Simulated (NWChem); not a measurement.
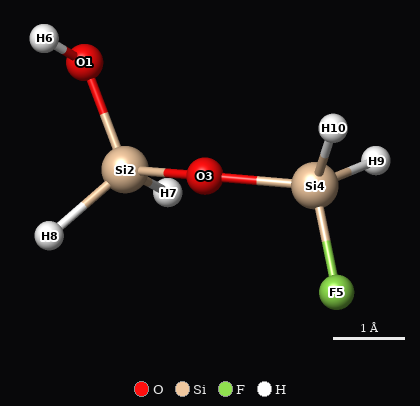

The structure as given in the input (ball-and-stick view, seen at a tilt; atoms are numbered from 1 in the order of the input). Bond lengths as drawn: F–Si 1.59 Å, H–O 0.96 Å, H–Si 1.48 Å and O–Si 1.62 to 1.64 Å.

# Run report: Si₂H₅O₂F, energy and gradient calculation (part 1 of 2)

System: Si₂H₅O₂F.
Method: HF/3-21G, RHF (NWChem 7.3.0).

The geometry comes from this level: PBE0-D4/def2-TZVP.

## Input
```
start fh5o2si2
memory 2200 mb

geometry units angstroms noautosym nocenter noautoz
  O       -2.158300      -0.579000      -0.845900
  Si      -1.043400      -0.764700       0.335700
  O        0.119500       0.382400       0.240200
  Si       1.640000       0.777500      -0.146500
  F        2.523000       0.803700       1.179100
  H       -2.774100       0.152100      -0.783100
  H       -0.447200      -2.098800       0.111700
  H       -1.661800      -0.627800       1.675300
  H        2.231300      -0.236500      -1.047800
  H        1.654100       2.140000      -0.715700
end

basis spherical bse
  * library 3-21G
end

scf
  singlet
  rhf
  thresh 1e-08
  maxiter 80
end

task scf gradient
```

Machine: 1 thread of AMD EPYC (Zen 5), 16 GiB of memory available, shared host.

Command:
```bash
nwchem fh5o2si2.nw > fh5o2si2.out
```

## The program's output
```
Northwest Computational Chemistry Package (NWChem) 7.3.0
             --------------------------------------------------------

           Job information
           ---------------

    nwchem branch   = 7.3.0
    use scalapack   = T
    input           = fh5o2si2.nw
    prefix          = fh5o2si2.
    data base       = ./fh5o2si2.db
    status          = startup
    nproc           =        1

           Memory information
           ------------------

    heap     =     72089596 doubles =      550.0 Mbytes
    stack    =     72089601 doubles =      550.0 Mbytes
    global   =    144179200 doubles =     1100.0 Mbytes (distinct from heap & stack)
    total    =    288358397 doubles =     2200.0 Mbytes
    verify   = yes
    hardfail = no

           Directory information
           ---------------------

  0 permanent = .
  0 scratch   = .

                                NWChem Input Module
                                -------------------

 Scaling coordinates for geometry "geometry" by  1.889725989
 (inverse scale =  0.529177249)

                             Geometry "geometry" -> ""
                             -------------------------

 Output coordinates in angstroms (scale by  1.889725989 to convert to a.u.)

  No.       Tag          Charge          X              Y              Z
 ---- ---------------- ---------- -------------- -------------- --------------
    1 O                    8.0000    -2.15830000    -0.57900000    -0.84590000
    2 Si                  14.0000    -1.04340000    -0.76470000     0.33570000
    3 O                    8.0000     0.11950000     0.38240000     0.24020000
    4 Si                  14.0000     1.64000000     0.77750000    -0.14650000
    5 F                    9.0000     2.52300000     0.80370000     1.17910000
    6 H                    1.0000    -2.77410000     0.15210000    -0.78310000
    7 H                    1.0000    -0.44720000    -2.09880000     0.11170000
    8 H                    1.0000    -1.66180000    -0.62780000     1.67530000
    9 H                    1.0000     2.23130000    -0.23650000    -1.04780000
   10 H                    1.0000     1.65410000     2.14000000    -0.71570000

      Atomic Mass
      -----------

      O                 15.994910
      Si                27.976930
      F                 18.998400
      H                  1.007825

 Effective nuclear repulsion energy (a.u.)     308.3927365385

            Nuclear Dipole moment (a.u.)
            ----------------------------
        X                 Y               Z
 ---------------- ---------------- ----------------
    25.9861889868     9.7674267172    14.4667973056

            XYZ format geometry
            -------------------
    10
 geometry
 O                    -2.15830000    -0.57900000    -0.84590000
 Si                   -1.04340000    -0.76470000     0.33570000
 O                     0.11950000     0.38240000     0.24020000
 Si                    1.64000000     0.77750000    -0.14650000
 F                     2.52300000     0.80370000     1.17910000
 H                    -2.77410000     0.15210000    -0.78310000
 H                    -0.44720000    -2.09880000     0.11170000
 H                    -1.66180000    -0.62780000     1.67530000
 H                     2.23130000    -0.23650000    -1.04780000
 H                     1.65410000     2.14000000    -0.71570000

 ==============================================================================
                                internuclear distances
 ------------------------------------------------------------------------------
       center one      |      center two      | atomic units |  angstroms
 ------------------------------------------------------------------------------
    2 Si               |   1 O                |     3.08996  |     1.63513
    3 O                |   2 Si               |     3.09205  |     1.63624
    4 Si               |   3 O                |     3.05736  |     1.61789
    5 F                |   4 Si               |     3.01030  |     1.59298
    6 H                |   1 O                |     1.81026  |     0.95795
    7 H                |   2 Si               |     2.79363  |     1.47833
    8 H                |   2 Si               |     2.80017  |     1.48179
    9 H                |   4 Si               |     2.79665  |     1.47992
   10 H                |   4 Si               |     2.79053  |     1.47668
 ------------------------------------------------------------------------------
                         number of included internuclear distances:          9
 ==============================================================================

 ==============================================================================
                                 internuclear angles
 ------------------------------------------------------------------------------
        center 1       |       center 2       |       center 3       |  degrees
 ------------------------------------------------------------------------------
    2 Si               |   1 O                |   6 H                |   118.53
    1 O                |   2 Si               |   3 O                |   111.27
    1 O                |   2 Si               |   7 H                |   105.54
    1 O                |   2 Si               |   8 H                |   110.99
    3 O                |   2 Si               |   7 H                |   109.71
    3 O                |   2 Si               |   8 H                |   106.53
    7 H                |   2 Si               |   8 H                |   112.87
    2 Si               |   3 O                |   4 Si               |   148.55
    3 O                |   4 Si               |   5 F                |   109.03
    3 O                |   4 Si               |   9 H                |   110.72
    3 O                |   4 Si               |  10 H                |   109.05
    5 F                |   4 Si               |   9 H                |   107.25
    5 F                |   4 Si               |  10 H                |   107.48
    9 H                |   4 Si               |  10 H                |   113.18
 ------------------------------------------------------------------------------
                            number of included internuclear angles:         14
 ==============================================================================

 Summary of "ao basis" -> "" (spherical)
 ------------------------------------------------------------------------------
       Tag                 Description            Shells   Functions and Types
 ---------------- ------------------------------  ------  ---------------------
 *                           3-21G                    on all atoms

                      Basis "ao basis" -> "ao basis" (spherical)
                      -----
  [basis functions not shown]

 Summary of "ao basis" -> "ao basis" (spherical)
 ------------------------------------------------------------------------------
       Tag                 Description            Shells   Functions and Types
 ---------------- ------------------------------  ------  ---------------------
 O                           3-21G                   5        9   3s2p
 Si                          3-21G                   7       13   4s3p
 F                           3-21G                   5        9   3s2p
 H                           3-21G                   2        2   2s

                                 NWChem SCF Module
                                 -----------------

  ao basis        = "ao basis"
  functions       =    63
  atoms           =    10
  closed shells   =    29
  open shells     =     0
  charge          =   0.00
  wavefunction    = RHF
  input vectors   = atomic
  output vectors  = ./fh5o2si2.movecs
  use symmetry    = F
  symmetry adapt  = F

 Summary of "ao basis" -> "ao basis" (spherical)
 ------------------------------------------------------------------------------
       Tag                 Description            Shells   Functions and Types
 ---------------- ------------------------------  ------  ---------------------
 O                           3-21G                   5        9   3s2p
 Si                          3-21G                   7       13   4s3p
 F                           3-21G                   5        9   3s2p
 H                           3-21G                   2        2   2s

 Forming initial guess at       0.0s

      Superposition of Atomic Density Guess
      -------------------------------------

 Sum of atomic energies:        -824.74216759

      Non-variational initial energy
      ------------------------------

 Total energy =    -826.085165
 1-e energy   =   -1758.501754
 2-e energy   =     624.023852
 HOMO         =      -0.372205
 LUMO         =       0.087215

 Starting SCF solution at       0.1s

 ----------------------------------------------
         Quadratically convergent ROHF

 Convergence threshold     :          1.000E-08
 Maximum no. of iterations :           80
 Final Fock-matrix accuracy:          1.000E-10
 ----------------------------------------------

              iter       energy          gnorm     gmax       time
             ----- ------------------- --------- --------- --------
                 1     -825.6028552116  1.35D+00  3.21D-01      0.2
                 2     -825.6901498433  3.05D-01  5.84D-02      0.4
                 3     -825.6980302223  1.62D-02  3.65D-03      0.7
                 4     -825.6980594910  9.42D-05  1.65D-05      1.2
                 5     -825.6980594919  2.83D-09  4.30D-10      2.0

       Final RHF  results
       ------------------

         Total SCF energy =   -825.698059491905
      One-electron energy =  -1760.301788060296
      Two-electron energy =    626.210992029863
 Nuclear repulsion energy =    308.392736538527

        Time for solution =      1.9s

             Final eigenvalues
             -----------------

              1
    1  -68.3923
    2  -68.3766
    3  -26.1363
    4  -20.4616
    5  -20.4566
    6   -6.1891
    7   -6.1731
    8   -4.2860
    9   -4.2857
   10   -4.2853
   11   -4.2703
   12   -4.2696
   13   -4.2692
   14   -1.5670
   15   -1.3598
   16   -1.3353
   17   -0.8171
   18   -0.7438
   19   -0.6836
   20   -0.6533
   21   -0.6481
   22   -0.6131
   23   -0.5953
   24   -0.5837
   25   -0.5397
   26   -0.5179
   27   -0.5048
   28   -0.4739
   29   -0.4520
   30    0.1858
   31    0.1904
   32    0.2033
   33    0.2371
   34    0.2633
   35    0.2838
   36    0.2951
   37    0.3080
   38    0.3517
   39    0.4021

                       ROHF Final Molecular Orbital Analysis
                       -------------------------------------

 Vector   15  Occ=2.000000D+00  E=-1.359785D+00
              MO Center= -1.1D+00, -1.3D-01, -3.0D-01, r^2= 2.2D+00
   Bfn.  Coefficient  Atom+Function         Bfn.  Coefficient  Atom+Function
  ----- ------------  ---------------      ----- ------------  ---------------
     6      0.537290   1 O  s                28      0.498720   3 O  s
     1     -0.170943   1 O  s                 2      0.156333   1 O  s
    23     -0.155591   3 O  s

 Vector   16  Occ=2.000000D+00  E=-1.335287D+00
              MO Center= -8.7D-01, -2.6D-02, -2.1D-01, r^2= 2.4D+00
   Bfn.  Coefficient  Atom+Function         Bfn.  Coefficient  Atom+Function
  ----- ------------  ---------------      ----- ------------  ---------------
    28      0.577949   3 O  s                 6     -0.501645   1 O  s
    23     -0.178396   3 O  s                 1      0.157744   1 O  s
    24      0.157540   3 O  s

 Vector   17  Occ=2.000000D+00  E=-8.171152D-01
              MO Center=  1.4D-01,  1.7D-01,  1.4D-01, r^2= 3.5D+00
   Bfn.  Coefficient  Atom+Function         Bfn.  Coefficient  Atom+Function
  ----- ------------  ---------------      ----- ------------  ---------------
    29     -0.268685   3 O  px               37     -0.259306   4 Si s
    15      0.246400   2 Si s                25     -0.227712   3 O  px
    11     -0.188976   2 Si s                33      0.187352   4 Si s
    30     -0.155946   3 O  py

 Vector   18  Occ=2.000000D+00  E=-7.437812D-01
              MO Center= -1.7D-01, -6.6D-02, -1.0D-01, r^2= 6.5D+00
   Bfn.  Coefficient  Atom+Function         Bfn.  Coefficient  Atom+Function
  ----- ------------  ---------------      ----- ------------  ---------------
    37      0.234909   4 Si s                53     -0.211920   5 F  pz
     7      0.196400   1 O  px               49     -0.195868   5 F  pz
     3      0.192090   1 O  px               15      0.191858   2 Si s
     4     -0.157420   1 O  py               54     -0.157595   6 H  s
     8     -0.155029   1 O  py               28     -0.151888   3 O  s

 Vector   19  Occ=2.000000D+00  E=-6.835566D-01
              MO Center=  3.4D-01,  2.4D-01,  2.7D-01, r^2= 5.6D+00
   Bfn.  Coefficient  Atom+Function         Bfn.  Coefficient  Atom+Function
  ----- ------------  ---------------      ----- ------------  ---------------
    53      0.320856   5 F  pz               49      0.287684   5 F  pz
    29      0.208078   3 O  px                8     -0.173312   1 O  py
    25      0.168811   3 O  px                4     -0.165675   1 O  py
    38     -0.163694   4 Si px                7      0.157696   1 O  px
     3      0.151903   1 O  px

 Vector   20  Occ=2.000000D+00  E=-6.532711D-01
              MO Center=  2.1D+00,  7.2D-01,  7.9D-01, r^2= 1.9D+00
   Bfn.  Coefficient  Atom+Function         Bfn.  Coefficient  Atom+Function
  ----- ------------  ---------------      ----- ------------  ---------------
    52      0.472489   5 F  py               48      0.424945   5 F  py
    43      0.194962   4 Si py               39      0.184014   4 Si py
```

The NWChem run behind this (10 atoms in its input) took 2.9 s of wall time on one thread of AMD EPYC 9R45 (Zen 5). The machine was shared, so the time is rough.
